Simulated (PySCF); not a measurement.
# C₄H₈O₂Si₂ (SMILES [SiH3]O[SiH2]c1ccco1): what the fields show

The calculation's input:

```
{"job": {"kind": "uv", "xc": "CAM-B3LYP", "basis": "def2-SVPD", "nstates": 8, "ntriplets": 3}, "charge": 0, "multiplicity": 1}
Si     3.065574     0.326192    -0.382650
O      1.891422    -0.550092     0.302444
Si     0.623953    -1.337326     0.924059
C     -0.910520    -0.343211     0.521260
C     -1.113809     0.846380    -0.128468
C     -2.504776     1.089241    -0.115328
C     -3.055806     0.031656     0.541866
O     -2.108382    -0.833264     0.928149
H      2.609177     1.714772    -0.427915
H      4.241953     0.168677     0.469258
H      3.270959    -0.220296    -1.722509
H      0.585416    -2.653232     0.284651
H      0.843833    -1.413406     2.369174
H     -0.352694     1.463823    -0.560485
H     -3.022033     1.928184    -0.534591
H     -4.071866    -0.209154     0.787159
```

Launched as:

```sh
OMP_NUM_THREADS=1 python probes_run.py task.json out
```

Geometry: GFN2-xTB.

Level of theory: PySCF, CAM-B3LYP/def2-SVPD, SCF density, gas phase.

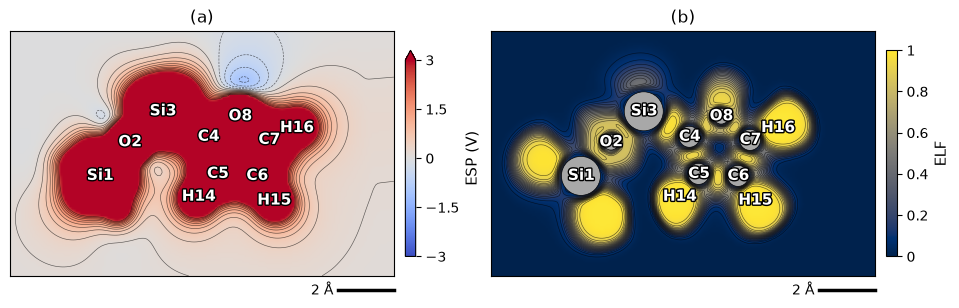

Figure 1. (a) electrostatic potential; (b) ELF on the plane of atoms C6, C7 and H16. Grey discs cover the atomic cores in the ELF map.

**Interpret the plot.**

- Atoms in the plane: Si, O, C and H.
- C–O (1.34 Å): the ELF peaks at about 0.90 between the atoms, as expected for a polar covalent bond.
- C–C (1.36 Å): the ELF peaks at about 0.95 between the atoms, as expected for a covalent bond.
- Si–O (1.62 Å): the ELF peaks at about 0.85 between the atoms: a short, strongly polar bond.
- C–Si (1.87 Å): the ELF peaks at about 1 between the atoms, as expected for a covalent bond.
- C–H (1.07 Å): the ELF climbs to about 1 towards the hydrogen, as it does in any bond to H: a covalent bond by its length.
- The ELF also peaks beside O8, away from the bonds: lone-pair regions.
- In this plane, outside the dense part of the molecule, the potential is most negative (−1.0 V) near O8.

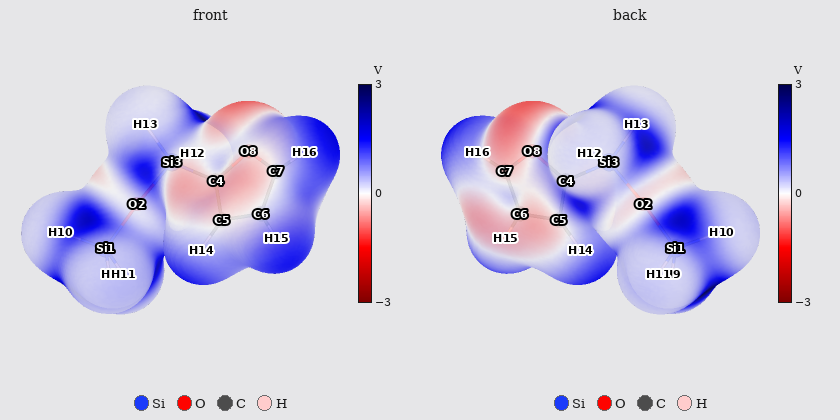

Figure 2. The molecular electrostatic potential painted on the density surface at 0.004 e/bohr³, seen from the front and from behind; the colour scale runs from red (negative) to blue (positive).

**Describe the electrostatic potential map.**

The most negative region (about −0.9 V) lies over O8, the most positive (about +2.6 V) over Si1 and Si3.

Time and hardware: the TDDFT CAM-B3LYP/def2-SVPD run behind this (16 atoms in its input) took 81 s of wall time on one thread of Arm Neoverse V1, with a peak memory of 1 GiB. The host was shared with other jobs, which can slow a run.
